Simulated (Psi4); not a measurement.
# CCSD/6-31G(d) (spherical functions) run of CHClFNSi (SMILES FC1=N[SiH]1Cl)

What is the vertical ionisation energy of CHClFNSi at CCSD/6-31G* (spherical functions)? 

Program for the calculation: Psi4 1.11.

2 further runs of the same task are left out: 2 set aside as unsound or not needed.

## (1) Starting point

CHClFNSi has 6 atoms, charge 0, and is taken as a singlet. As SMILES, `FC1=N[SiH]1Cl`. Geometry: relaxed at PBE0-D4/def2-TZVP.

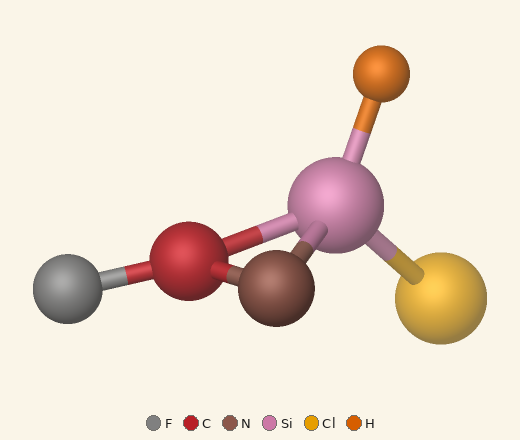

The structure, seen from a chosen angle (fluorine grey, carbon red, nitrogen brown, silicon pink, chlorine amber, hydrogen orange).

## (2) A single-point energy at CCSD/6-31G(d) (spherical functions)

File run_ase.py:

```python
import numpy as np
from ase.calculators.psi4 import Psi4
from ase import Atoms

mol = Atoms(['F', 'C', 'N', 'Si', 'Cl', 'H'], positions=[
    [0.158300, -2.281300, -0.638700],
    [0.216600, -1.043700, -0.212100],
    [1.240300, -0.391700, 0.161000],
    [-0.233900, 0.593200, 0.234800],
    [-0.525700, 2.070200, -1.116500],
    [-0.813600, 0.989400, 1.525400],
])
calc = Psi4(atoms=mol, method='ccsd', basis='6-31G*', memory='2200MB', num_threads=1, charge=0, multiplicity=1, label='psi4-calc')
calc.psi4.set_options({'puream': True, 'e_convergence': 1e-09, 'd_convergence': 1e-08, 'scf_type': 'pk', 'num_frozen_docc': 13})
mol.calc = calc

print(f'energy: {mol.get_potential_energy():.6f} eV')
```

On the command line:

```sh
python run_ase.py
```

psi4-calc.dat:

```text
[...]
  Running in c1 symmetry.
[...]
  Nuclear repulsion =  257.916144657430209
[...]
  Multiplicity = 1
[...]
  Nalpha       = 27
  Nbeta        = 27
[...]
    Number of basis functions: 80
[...]
   @RHF iter   1:  -940.61859345681034   -3.18800e-01   5.58796e-03 ADIIS/DIIS
[...]
   @RHF iter  13:  -940.71859444851225   -4.77485e-12   6.59495e-09 DIIS
[...]
    Orbital Energies [Eh]
    ---------------------
    Doubly Occupied:
       1A   -104.841764     2A    -68.863476     3A    -26.342296
       4A    -15.592030     5A    -11.380570     6A    -10.583987
       7A     -8.052086     8A     -8.049456     9A     -8.049315
      10A     -6.219366    11A     -4.326253    12A     -4.325553
      13A     -4.324547    14A     -1.664641    15A     -1.274085
      16A     -1.134078    17A     -0.848779    18A     -0.774956
      19A     -0.721717    20A     -0.692058    21A     -0.652888
      22A     -0.579080    23A     -0.556173    24A     -0.512676
      25A     -0.488604    26A     -0.467089    27A     -0.400911
[...]
  @RHF Final Energy:  -940.71859444851225
   => Energetics <=
    Nuclear Repulsion Energy =            257.9161446574302090
    One-Electron Energy =               -1813.8326090010095868
    Two-Electron Energy =                 615.1978698950670150
    Total Energy =                       -940.7185944485122491
[...]
 Multipole Moments:
 ------------------------------------------------------------------------------------
     Multipole            Electronic (a.u.)      Nuclear  (a.u.)        Total (a.u.)
 ------------------------------------------------------------------------------------
 L = 1.  Multiply by 2.5417464519 to convert [e a0] to [Debye]
 Dipole X            :         -0.4066496           -0.4624778           -0.8691275
 Dipole Y            :         -1.0225675            1.4357175            0.4131500
 Dipole Z            :         -2.2196671            2.7001277            0.4804606
 Magnitude           :                                                    1.0756011
[...]
      * MP2 total energy                      = -941.371936914774210
[...]
      * CCSD total energy                     = -941.397624826315223
```

Standard output:

```text
energy: -25616.734172 eV
```

It took 26 s on 1 thread of Intel Xeon Platinum 8259CL at 2.50GHz (Skylake/Cascade Lake), shared host; peak memory 0.43 GiB.

## (3) The doublet cation at the same level

File job.dat:

```
memory 2200 mb

molecule geom {
  1 2
  F      0.158300    -2.281300    -0.638700
  C      0.216600    -1.043700    -0.212100
  N      1.240300    -0.391700     0.161000
  Si    -0.233900     0.593200     0.234800
  Cl    -0.525700     2.070200    -1.116500
  H     -0.813600     0.989400     1.525400
  symmetry c1
  no_reorient
  no_com
}

set {
  basis 6-31G*
  reference uhf
  puream true
  e_convergence 1e-09
  d_convergence 1e-08
  scf_type pk
  num_frozen_docc 13
  maxiter 100
}

E, wfn = energy('ccsd', return_wfn=True)
```

On the command line:

```sh
psi4 -i job.dat -o job.out -n 1
```

job.out:

```text
[...]
  Running in c1 symmetry.
[...]
  Nuclear repulsion =  257.916144657430209
[...]
  Multiplicity = 2
[...]
  Nalpha       = 27
  Nbeta        = 26
[...]
    Number of basis functions: 80
[...]
   @UHF iter   1:  -940.24779449756591    5.19988e-02   5.64888e-03 ADIIS/DIIS
[...]
   @UHF iter  23:  -940.38298704652971   -6.13909e-12   9.75809e-09 DIIS
[...]
   @S^2 Observed:                7.978561847E-01
[...]
    Orbital Energies [Eh]
    ---------------------
    Alpha Occupied:
       1A   -105.039736     2A    -69.127420     3A    -26.604860
       4A    -15.944643     5A    -11.677045     6A    -10.780267
       7A     -8.247984     8A     -8.245879     9A     -8.245026
      10A     -6.480985    11A     -4.589195    12A     -4.586768
      13A     -4.584453    14A     -1.919587    15A     -1.610864
      16A     -1.327699    17A     -1.119584    18A     -1.074392
      19A     -0.983802    20A     -0.967089    21A     -0.918097
      22A     -0.837345    23A     -0.823344    24A     -0.762494
      25A     -0.739401    26A     -0.688464    27A     -0.680616
    Alpha Virtual:
[...]
  @UHF Final Energy:  -940.38298704652971
   => Energetics <=
    Nuclear Repulsion Energy =            257.9161446574302090
    One-Electron Energy =               -1800.5208115085770260
    Two-Electron Energy =                 602.2216798046169970
    Total Energy =                       -940.3829870465297063
  UHF NO Occupations:
  HONO-2 :   25  A 1.9939263
  HONO-1 :   26  A 1.9837842
[...]
 Multipole Moments:
 ------------------------------------------------------------------------------------
     Multipole            Electronic (a.u.)      Nuclear  (a.u.)        Total (a.u.)
 ------------------------------------------------------------------------------------
 L = 1.  Multiply by 2.5417464519 to convert [e a0] to [Debye]
 Dipole X            :          2.8737725           -3.0588997           -0.1851272
 Dipole Y            :        -28.1639789           28.2548071            0.0908282
 Dipole Z            :         38.2394486          -37.9113076            0.3281410
 Magnitude           :                                                    0.3875543
[...]
      * MP2 total energy                      = -941.006271811922147
[...]
      * CCSD total energy                     = -941.043139165787466
[...]
```

Run time: 68 s. Hardware: 1 thread of Intel Xeon Platinum 8259CL at 2.50GHz (Skylake/Cascade Lake), shared host; peak memory 0.43 GiB.

## (4) What came out

At CCSD/6-31G* (spherical functions), 13 core orbitals frozen:

| quantity | value |
| --- | --- |
| singlet CHClFNSi: total energy | -941.39762 Eh |
| singlet CHClFNSi: HOMO energy (Hartree–Fock orbitals) | -10.91 eV |
| singlet CHClFNSi: LUMO energy (Hartree–Fock orbitals) | 2.59 eV |
| singlet CHClFNSi: HOMO–LUMO gap (Hartree–Fock orbitals) | 13.50 eV |
| singlet CHClFNSi: correlation energy (13 core orbitals frozen) | -679.0 mEh |
| singlet CHClFNSi: T1 diagnostic | 0.015 |
| doublet cation: total energy | -941.04314 Eh |
| doublet cation: HOMO energy (Hartree–Fock orbitals) (highest over α and β) | -18.51 eV |
| doublet cation: LUMO energy (Hartree–Fock orbitals) (lowest over α and β) | -7.42 eV |
| doublet cation: correlation energy (13 core orbitals frozen) | -660.2 mEh |
| doublet cation: ⟨S²⟩ of the reference determinant | 0.798 |
| doublet cation: T1 diagnostic | 0.044 |
| vertical ionisation energy (to the doublet cation) | 9.646 eV |

**Reading.** Removing an electron at fixed nuclei costs 9.65 eV (222 kcal/mol).
